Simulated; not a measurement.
```yaml
crystal:
  periodic: [false, false, false]
  atoms:
    - {symbol: C, position_ang: [-0.555657, 0.652841, -0.582913]}
    - {symbol: C, position_ang: [0.399840, -0.325650, 0.066965]}
    - {symbol: N, position_ang: [0.044363, -0.604053, 1.424459]}
    - {symbol: H, position_ang: [-1.572221, 0.254683, -0.576245]}
    - {symbol: H, position_ang: [-0.270384, 0.854054, -1.618037]}
    - {symbol: H, position_ang: [-0.563112, 1.598288, -0.036972]}
    - {symbol: H, position_ang: [1.433623, 0.059505, 0.025947]}
    - {symbol: H, position_ang: [0.436875, -1.267850, -0.507176]}
    - {symbol: H, position_ang: [0.852735, -1.057754, 1.860773]}
basis:
  gaussian: {orbitals: def2-TZVPP}
magnetization: {spin_polarized: true, initial_magnetization: 1}
hamiltonian: {xc: pbe0, dispersion: d4}
```

Geometry: moved along internal coordinates away from the minimum.

Work out the structure from the coordinates.

It has 9 atoms: 2 carbon, 6 hydrogen and 1 nitrogen (C2H6N). SMILES: `CC[NH]`. It has no ring. It is an open-shell species. Coordination: 2 C tetrahedral; 1 N bent.

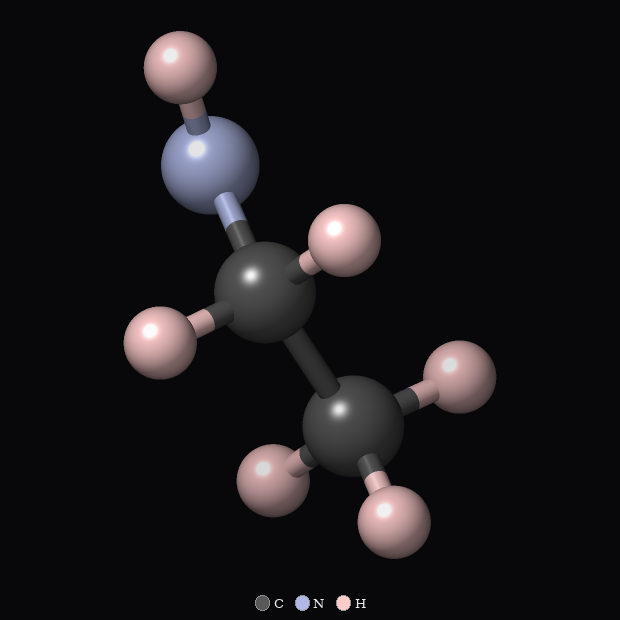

Source: calculation with the program.

Timing: the run behind this (9 atoms in its input) took 1.4 s of wall time on 4 threads (processor not recorded). The program was a development build.
